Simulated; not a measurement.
# Tl₂Se seen along its three axes

Tl₂Se, orthorhombic, space group Pmmn (No. 59), with a = 4.302 Å, b = 7.559 Å and c = 6.893 Å. The picture shows the structure after relaxing cell and atoms with PBE.

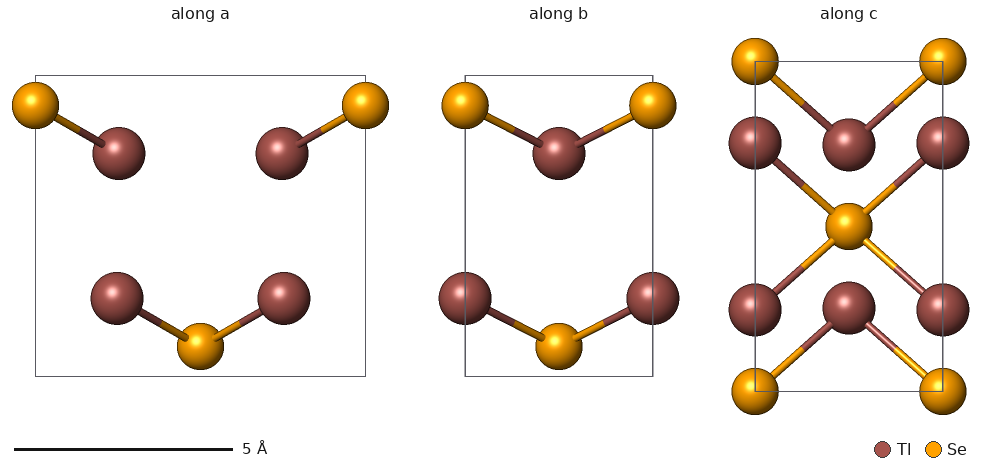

All three outlines are rectangles: b and c (7.56 by 6.89 Å) down a, a and c (4.30 by 6.89 Å) down b and a and b (4.30 by 7.56 Å) down c.

Atoms that lie behind one another merge in such a view: the 11 balls drawn show at 7 places down a, 6 places down b and 11 places down c.

This arrangement was built for the calculation; it isn't taken from a measured crystal.

Measured cost: 2.8 min on 4 threads of Arm Neoverse V2, shared host (cell relaxation, PBE, Tl2Se, 6 atoms, k-mesh 6×6×4, cutoff 420 eV).
